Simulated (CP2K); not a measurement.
# BHF (SMILES [BH]F): GFN1-xTB

Aim: the energy difference between two shapes of BHF at GFN1-xTB, from 2 runs. 

The calculation is run with CP2K 2026.2.

2 further runs of the same task are left out: 2 set aside as unsound or not needed.

### 1 Starting point

BHF: 3 atoms, total charge 0, spin state doublet. As SMILES, `[BH]F`. Geometry: relaxed at GFN2-xTB.

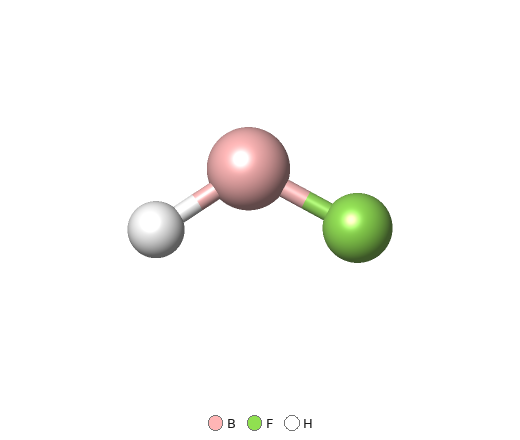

Viewed from a chosen angle; boron pink, fluorine green, hydrogen white.

### 2 Energy and gradient at GFN1-xTB

Contents of run.inp:

```
&GLOBAL
   PROJECT_NAME run
   RUN_TYPE ENERGY_FORCE
   PRINT_LEVEL MEDIUM
&END GLOBAL

&FORCE_EVAL
   METHOD QUICKSTEP
   &DFT
      MULTIPLICITY 2
      UKS T
      &QS
         METHOD XTB
         EPS_DEFAULT 1.0E-10
         &XTB
            GFN_TYPE 1
            CHECK_ATOMIC_CHARGES F
         &END XTB
      &END QS
      &POISSON
         PERIODIC NONE
         POISSON_SOLVER ANALYTIC
      &END POISSON
      &SCF
         SCF_GUESS ATOMIC
         EPS_SCF 1.0E-06
         MAX_SCF 30
         &OT
            MINIMIZER DIIS
            PRECONDITIONER FULL_ALL
         &END OT
         &OUTER_SCF
            EPS_SCF 1.0E-06
            MAX_SCF 5
         &END OUTER_SCF
      &END SCF
      &PRINT
         &MOMENTS
            PERIODIC F
            REFERENCE COM
            MAX_MOMENT 1
         &END MOMENTS
         &MO_CUBES
            NLUMO 5
            NHOMO -1
            WRITE_CUBE F
         &END MO_CUBES
         &HIRSHFELD OFF
         &END HIRSHFELD
      &END PRINT
   &END DFT
   &SUBSYS
      &CELL
         ABC 17 17.8 16.7
         PERIODIC NONE
      &END CELL
      &COORD
         UNIT bohr
         B     -0.6561885     0.3363901    -0.3405664
         F      1.1682665     1.5384071     0.8124689
         H     -0.5120780    -1.8747973    -0.4719024
      &END COORD
      &TOPOLOGY
         &CENTER_COORDINATES
         &END CENTER_COORDINATES
      &END TOPOLOGY
   &END SUBSYS
   &PRINT
      &FORCES ON
      &END FORCES
   &END PRINT
&END FORCE_EVAL
```

Command:

```
OMP_NUM_THREADS=1 cp2k.psmp -i run.inp > run.out 2>&1
```

Standard output:

```text
CP2K| version string:                                       CP2K version 2026.2
[...]
 GLOBAL| Method name                                                        CP2K
[...]
 GLOBAL| Run type                                                   ENERGY_FORCE
[...]
                             - Atoms:                                          3
[...]
                             - Spherical basis functions:                     10
[...]
 Number of electrons:                                                          6
[...]
     1 OT DIIS     0.15E+00    0.0     0.05805756        -6.9718381542 -6.97E+00
[...]
    10 OT DIIS     0.15E+00    0.0     0.00000045        -7.0033319540 -2.39E-11
  *** SCF run converged in    10 steps ***
[...]
 TB_DIPOLE| Moment [Debye]         -1.14967011      -0.36195265      -0.68843602
 TB_DIPOLE| Derivative [a.u.]       0.00000000       0.00000000       0.00000000
[...]
 ENERGY| Total FORCE_EVAL ( QS ) energy [hartree]             -7.003331953974463
 FORCES| Atomic forces [hartree/bohr]
 FORCES|   Atom     x               y               z               |f|
 FORCES|      1 -2.28448794E-02  5.05345531E-03 -1.24987564E-02   2.65263046E-02
 FORCES|      2  1.81711814E-02  7.28178230E-03  1.10316585E-02   2.24702843E-02
 FORCES|      3  4.67369800E-03 -1.23352376E-02  1.46709787E-03   1.32722988E-02
 FORCES| Sum    -6.93889390E-17 -3.98986399E-17  4.16333634E-17
 FORCES| Total atomic force                                       9.02222992E-17
[...]
```

Run time: 1.1 s. Hardware: 1 thread of AMD EPYC 9R45 (Zen 5), shared host; peak memory 0.19 GiB.

### 3 The distorted shape, same level

Contents of run.inp:

```
&GLOBAL
  PROJECT run
  RUN_TYPE ENERGY_FORCE
  PRINT_LEVEL MEDIUM
&END GLOBAL

&FORCE_EVAL
  METHOD Quickstep
  &DFT
    CHARGE 0
    MULTIPLICITY 2
    UKS T
    &QS
      METHOD XTB
      EPS_DEFAULT 1.0E-10
      &XTB
        GFN_TYPE 1
        CHECK_ATOMIC_CHARGES F
      &END XTB
    &END QS
    &POISSON
      PERIODIC NONE
      POISSON_SOLVER ANALYTIC
    &END POISSON
    &SCF
      SCF_GUESS ATOMIC
      EPS_SCF 1.0E-06
      MAX_SCF 30
      &OT ON
        MINIMIZER DIIS
        PRECONDITIONER FULL_ALL
      &END OT
      &OUTER_SCF
        EPS_SCF 1.0E-06
        MAX_SCF 5
      &END OUTER_SCF
    &END SCF
    &PRINT
      &MOMENTS
        PERIODIC F
        REFERENCE COM
        MAX_MOMENT 1
      &END MOMENTS
      &MO_CUBES
        NLUMO 5
        NHOMO -1
        WRITE_CUBE F
      &END MO_CUBES
      &HIRSHFELD OFF
      &END HIRSHFELD
    &END PRINT
  &END DFT
  &SUBSYS
    &CELL
      ABC [angstrom] 16.9 17.8 16.6
      PERIODIC NONE
    &END CELL
    &COORD
      UNIT bohr
      B     -0.5818013     0.3775446    -0.1917411
      F      0.9160428     1.4017119     0.7993012
      H     -0.7049113    -2.0514073    -0.3423447
    &END COORD
    &TOPOLOGY
      &CENTER_COORDINATES
      &END CENTER_COORDINATES
    &END TOPOLOGY
  &END SUBSYS
  &PRINT
    &FORCES ON
    &END FORCES
  &END PRINT
&END FORCE_EVAL
```

Command:

```
OMP_NUM_THREADS=1 cp2k.psmp -i run.inp -o run.out
```

Standard output:

```text
CP2K| version string:                                       CP2K version 2026.2
[...]
 GLOBAL| Method name                                                        CP2K
[...]
 GLOBAL| Run type                                                   ENERGY_FORCE
[...]
                             - Atoms:                                          3
[...]
                             - Spherical basis functions:                     10
[...]
 Number of electrons:                                                          6
[...]
     1 OT DIIS     0.15E+00    0.0     0.03241497        -6.9161448258 -6.92E+00
[...]
     9 OT DIIS     0.15E+00    0.0     0.00000030        -6.9278605505 -4.90E-09
  *** SCF run converged in     9 steps ***
[...]
 TB_DIPOLE| Moment [Debye]         -0.52465613       0.38787360      -0.32511860
 TB_DIPOLE| Derivative [a.u.]       0.00000000       0.00000000       0.00000000
[...]
 ENERGY| Total FORCE_EVAL ( QS ) energy [hartree]             -6.927860550474434
 FORCES| Atomic forces [hartree/bohr]
 FORCES|   Atom     x               y               z               |f|
 FORCES|      1 -3.32237048E-01 -2.15545779E-01 -2.19480433E-01   4.52783723E-01
 FORCES|      2  3.21658050E-01  2.03751367E-01  2.12346379E-01   4.35969616E-01
 FORCES|      3  1.05789983E-02  1.17944118E-02  7.13405317E-03   1.73757898E-02
 FORCES| Sum    -1.73472348E-18 -6.93889390E-18 -2.25514052E-17
 FORCES| Total atomic force                                       2.36584740E-17
[...]
```

Run time: 1 s. Hardware: 1 thread of AMD EPYC 9R45 (Zen 5), shared host; peak memory 0.19 GiB.

### 4 What came out

Level: GFN1-xTB.

```
                                                  quantity         value
                                 first shape: total energy   -7.00333 Eh
    first shape: dipole moment (from atomic charges alone)        1.39 D
           first shape: HOMO energy (highest over α and β)      -8.99 eV
                            first shape: dispersion energy  -0.63 kJ/mol
                     first shape: largest force on an atom    1.364 eV/Å
                             distorted shape: total energy   -6.92786 Eh
distorted shape: dipole moment (from atomic charges alone)        0.73 D
       distorted shape: HOMO energy (highest over α and β)      -7.80 eV
                        distorted shape: dispersion energy  -0.63 kJ/mol
                 distorted shape: largest force on an atom   23.283 eV/Å
                    energy change with the atoms displaced      2.054 eV
```

**Reading.** With the atoms displaced the energy rises by 2.05 eV (198 kJ/mol). The first shape isn't relaxed at this level, so the change isn't measured from a minimum. The largest force (first shape) is 1.36 eV/Å: the shape isn't a stationary point for this species at this level. The dipole (first shape) comes from point charges on the atoms alone, without atomic dipoles, so it is partial. The dipole (distorted shape) comes from point charges on the atoms alone, without atomic dipoles, so it is partial.
